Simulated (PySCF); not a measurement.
## Electronic structure of C4H11FSi2 (SMILES C=CCC[SiH2][SiH2]F) in real space

```csv
atom,x (Å),y (Å),z (Å)
C,-3.4428,-0.0405,0.3265
C,-2.4859,-0.3725,-0.5190
C,-1.1290,-0.8556,-0.1190
C,-0.0455,0.1300,-0.5603
Si,1.7036,-0.4244,-0.0525
Si,3.2343,1.1376,-0.7771
F,4.6974,0.4973,-0.5323
H,-3.3067,-0.1227,1.3926
H,-4.4017,0.3196,-0.0059
H,-2.6453,-0.2770,-1.5861
H,-0.9385,-1.8261,-0.5849
H,-1.0865,-0.9881,0.9633
H,-0.1014,0.2544,-1.6443
H,-0.2697,1.1085,-0.1291
H,1.7091,-0.6083,1.4095
H,1.9280,-1.7667,-0.6174
H,3.2617,1.4471,-2.2054
H,3.3099,2.3938,-0.0349
```

Geometry: GFN2-xTB.

Level of theory: PBE0/pcSseg-1, SCF density, gas phase, non-relativistic (PySCF).

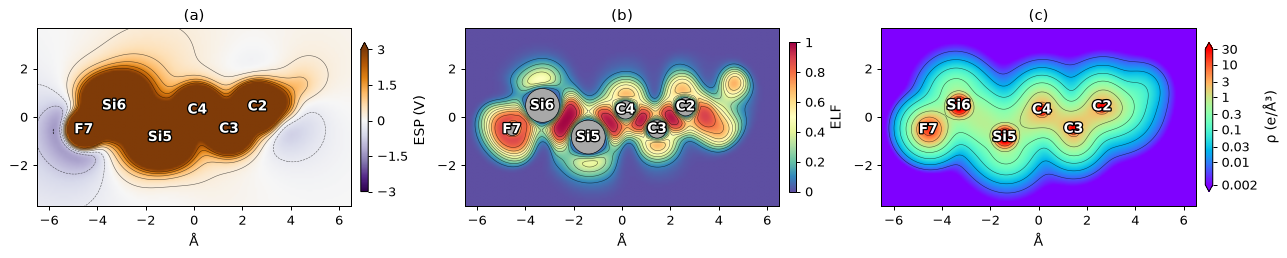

Figure 1. (a) molecular electrostatic potential; (b) electron localisation function; (c) total electron density on the plane of atoms C2, C3 and C4. Grey discs cover the atomic cores in the ELF map.

### What does the map show?

- The section cuts through C, Si and F sites.
- Si–F (1.62 Å): the density is about 1 e/Å³ at the midpoint; the ELF peaks at about 0.85 in the valence shell of F, 0.6 Å from its nucleus, and is about 0.50 at the midpoint.
- C–Si (1.90 Å): the density is about 0.91 e/Å³ at the midpoint; the ELF peaks at about 0.95 between the atoms (a shared electron pair).
- Si–Si (2.30 Å): ρ is about 0.7 e/Å³ halfway; the ELF peaks at about 1 between the atoms (a covalent bond).
- C–C (1.49 Å): ρ at the midpoint is about 1.7 e/Å³; the ELF peaks at about 0.95 between the atoms (a shared electron pair).
- The ELF also peaks beside F7, away from the bonds: lone-pair regions.
- In this plane, outside the dense part of the molecule, the potential is most negative (−1.4 V) near F7.

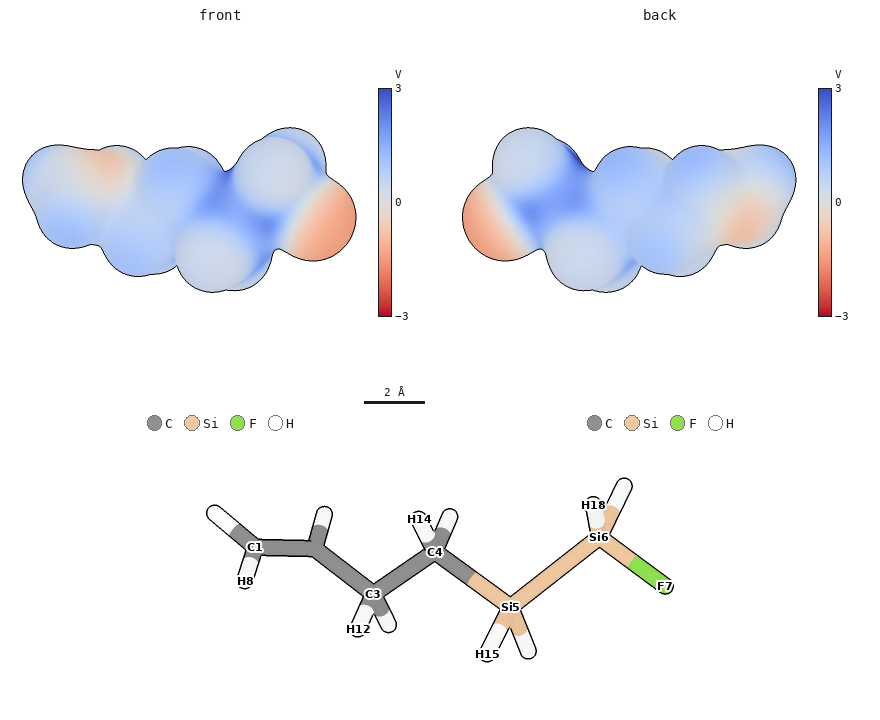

Figure 2. The electrostatic potential painted on the density surface at 0.004 e/bohr³, seen from the front and from behind; red is negative and blue positive. The bare structure is drawn below in the same view.

### Where is the surface potential most negative and most positive?

The most negative region (about −1.3 V, or −30 kcal/mol for a unit charge) lies over F7, the most positive (about +2.8 V, or +65 kcal/mol for a unit charge) over Si6.

### What dipole moment does the calculation give?

Its dipole moment is 2.23 D.

Cost: the PBE0/pcSseg-1 NMR shielding run behind this (18 atoms in its input) needed 60 s on one thread of Arm Neoverse N1, with a peak memory of 0.83 GiB. The host was shared with other jobs, which can slow a run.
